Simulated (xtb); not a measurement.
# C4H6F2 (SMILES C/C=C\C(F)F): GFN2-xTB

What is the vertical ionisation energy of C4H6F2 at GFN2-xTB? 

The results are computed with xtb 6.7.1.

8 further runs of the same task are left out: 8 set aside as unsound or not needed.

## Step 1: Starting point

C4H6F2: 12 atoms, total charge 0, spin state singlet. SMILES: `C/C=C\C(F)F`. The shape is that of a PBE0-D4/def2-TZVP optimisation. This is a higher conformer, about 8 kJ/mol above the lowest found by a separate search.

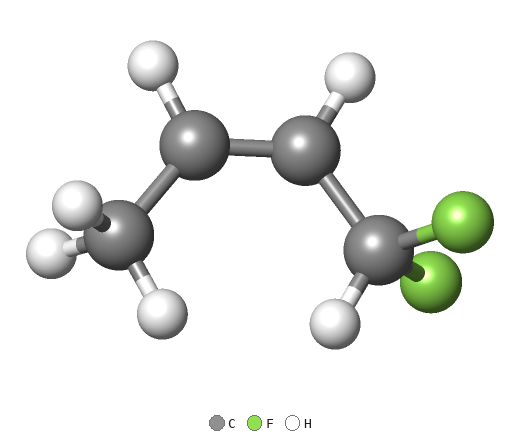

Viewed from a chosen angle; carbon grey, fluorine green, hydrogen white.

## Step 2: Energy and gradient at GFN2-xTB

The input, .CHRG:

```
0
```

The input, .UHF:

```
0
```

The input, mol.xyz:

```xyz
12

C      0.06320    -0.26130    -1.62610
C      0.83500     0.32660    -0.49640
C      0.49270     0.40000     0.78470
C     -0.77030    -0.10450     1.37520
F     -1.44030     0.91510     1.98400
F     -0.49730    -1.01950     2.34850
H      0.64230    -1.05670    -2.10480
H     -0.11770     0.49670    -2.39400
H     -0.89880    -0.67680    -1.32940
H      1.80080     0.74570    -0.77000
H      1.16300     0.86160     1.50360
H     -1.45450    -0.57200     0.66410
```

The run is started by

```sh
$ xtb mol.xyz --grad --gfn 2 --json > run.log
```

Standard output:

```text
* xtb version 6.7.1
[...]
          :  # basis functions                  30          :
[...]
          :  # electrons                        36          :
[...]
          :  Hamiltonian                  GFN2-xTB          :
[...]
          :  net charge                          0          :
          :  unpaired electrons                  0          :
[...]
   *** convergence criteria satisfied after 10 iterations ***
[...]
         ::                     SUMMARY                     ::
         :::::::::::::::::::::::::::::::::::::::::::::::::::::
         :: total energy             -21.059542494404 Eh    ::
         :: gradient norm              0.015771226382 Eh/a0 ::
         :: HOMO-LUMO gap              5.156447557782 eV    ::
         ::.................................................::
         :: SCC energy               -21.263531802279 Eh    ::
         :: -> isotropic ES            0.029992196291 Eh    ::
         :: -> anisotropic ES          0.000594037975 Eh    ::
         :: -> anisotropic XC         -0.003424923736 Eh    ::
         :: -> dispersion             -0.005805319223 Eh    ::
         :: repulsion energy           0.203989307875 Eh    ::
         :: add. restraining           0.000000000000 Eh    ::
         :: total charge               0.000000000000 e     ::
         :::::::::::::::::::::::::::::::::::::::::::::::::::::
[...]
        18        2.0000           -0.4317775             -11.7493 (HOMO)
        19                         -0.2422815              -6.5928 (LUMO)
[...]
     #   Z          covCN         q      C6AA      α(0)
     1   6 C        3.752    -0.110    22.661     6.788
     2   6 C        2.887    -0.018    28.455     8.745
     3   6 C        2.891    -0.069    29.706     8.936
     4   6 C        3.472     0.307    17.621     6.292
     5   9 F        0.787    -0.233    11.578     4.019
     6   9 F        0.787    -0.233    11.578     4.019
     7   1 H        0.924     0.063     2.170     2.303
     8   1 H        0.924     0.063     2.169     2.303
     9   1 H        0.925     0.045     2.377     2.411
    10   1 H        0.925     0.055     2.257     2.349
    11   1 H        0.925     0.070     2.085     2.258
    12   1 H        0.924     0.059     2.216     2.328
[...]
molecular dipole:
                 x           y           z       tot (Debye)
 q only:        0.464      -0.019      -1.307
   full:        0.435      -0.056      -1.424       3.787
molecular quadrupole (traceless):
[...]
          | TOTAL ENERGY              -21.059542494404 Eh   |
          | GRADIENT NORM               0.015771226382 Eh/α |
          | HOMO-LUMO GAP               5.156447557782 eV   |
           -------------------------------------------------
[...]
```

Standard error:

```text
normal termination of xtb
```

Run time: 0.033 s. Hardware: 1 thread of Intel Xeon Platinum 8488C (Sapphire Rapids), shared host.

## Step 3: The doublet cation

The input, xcontrol:

```
$chrg 1
$spin 1
$end
```

The input, start.xyz:

```xyz
12

C      0.06320    -0.26130    -1.62610
C      0.83500     0.32660    -0.49640
C      0.49270     0.40000     0.78470
C     -0.77030    -0.10450     1.37520
F     -1.44030     0.91510     1.98400
F     -0.49730    -1.01950     2.34850
H      0.64230    -1.05670    -2.10480
H     -0.11770     0.49670    -2.39400
H     -0.89880    -0.67680    -1.32940
H      1.80080     0.74570    -0.77000
H      1.16300     0.86160     1.50360
H     -1.45450    -0.57200     0.66410
```

The run is started by

```sh
$ xtb --grad --json --gfn 2 --input xcontrol -- start.xyz | tee xtb.out
```

Standard output:

```text
* xtb version 6.7.1
[...]
          :  # basis functions                  30          :
[...]
          :  # electrons                        35          :
[...]
          :  Hamiltonian                  GFN2-xTB          :
[...]
          :  net charge                          1          :
          :  unpaired electrons                  1          :
[...]
   *** convergence criteria satisfied after 16 iterations ***
[...]
         ::                     SUMMARY                     ::
         :::::::::::::::::::::::::::::::::::::::::::::::::::::
         :: total energy             -20.509209995610 Eh    ::
         :: gradient norm              0.059165458940 Eh/a0 ::
         :: HOMO-LUMO gap              4.989259471725 eV    ::
         ::.................................................::
         :: SCC energy               -20.713199303485 Eh    ::
         :: -> isotropic ES            0.129350813237 Eh    ::
         :: -> anisotropic ES         -0.010493775445 Eh    ::
         :: -> anisotropic XC         -0.000587658353 Eh    ::
         :: -> dispersion             -0.004848242030 Eh    ::
         :: repulsion energy           0.203989307875 Eh    ::
         :: add. restraining           0.000000000000 Eh    ::
         :: total charge               1.000000000000 e     ::
         :::::::::::::::::::::::::::::::::::::::::::::::::::::
[...]
        18        1.4303           -0.6615038             -18.0004 (HOMO)
        19                         -0.4781519             -13.0112 (LUMO)
[...]
     #   Z          covCN         q      C6AA      α(0)
     1   6 C        3.752    -0.125    22.960     6.833
     2   6 C        2.887     0.030    27.325     8.570
     3   6 C        2.891    -0.000    28.036     8.681
     4   6 C        3.472     0.307    17.627     6.294
     5   9 F        0.787    -0.114    10.383     3.806
     6   9 F        0.787    -0.114    10.383     3.806
     7   1 H        0.924     0.182     1.196     1.710
     8   1 H        0.924     0.182     1.195     1.710
     9   1 H        0.925     0.139     1.471     1.897
    10   1 H        0.925     0.181     1.200     1.713
    11   1 H        0.925     0.176     1.227     1.732
    12   1 H        0.924     0.156     1.349     1.816
[...]
molecular dipole:
                 x           y           z       tot (Debye)
 q only:        0.521       0.046      -1.240
   full:        0.528       0.034      -1.318       3.609
molecular quadrupole (traceless):
[...]
          | TOTAL ENERGY              -20.509209995610 Eh   |
          | GRADIENT NORM               0.059165458940 Eh/α |
          | HOMO-LUMO GAP               4.989259471725 eV   |
           -------------------------------------------------
[...]
```

Standard error:

```text
normal termination of xtb
```

Wall time 0.034 s (1 thread of Intel Xeon Platinum 8488C (Sapphire Rapids), shared host).

## Step 4: What came out

At GFN2-xTB:

```
                                          quantity          value
                      singlet C4H6F2: total energy   -21.05954 Eh
                     singlet C4H6F2: dipole moment         3.79 D
                       singlet C4H6F2: HOMO energy      -11.75 eV
                       singlet C4H6F2: LUMO energy       -6.59 eV
                     singlet C4H6F2: HOMO–LUMO gap        5.16 eV
                 singlet C4H6F2: dispersion energy  -15.24 kJ/mol
          singlet C4H6F2: largest force on an atom     0.538 eV/Å
    singlet C4H6F2: mean polarisability (D4 model)     52.8 bohr³
                      doublet cation: total energy   -20.50921 Eh
       doublet cation: HOMO energy (partly filled)      -18.00 eV
                       doublet cation: LUMO energy      -13.01 eV
                 doublet cation: dispersion energy  -12.73 kJ/mol
          doublet cation: largest force on an atom     1.941 eV/Å
    doublet cation: mean polarisability (D4 model)     48.6 bohr³
vertical ionisation energy (to the doublet cation)      14.975 eV
```

In words: The vertical ionisation energy comes to 14.98 eV (345 kcal/mol). The largest force (singlet C4H6F2) is 0.54 eV/Å: the shape isn't a stationary point for this species at this level. No empirical shift is applied, and without it xTB methods put this difference several eV too high. Mulliken charges (singlet C4H6F2) run from -0.23 on F5 to +0.31 on C4. Mulliken charges (doublet cation) run from -0.13 on C1 to +0.31 on C4.
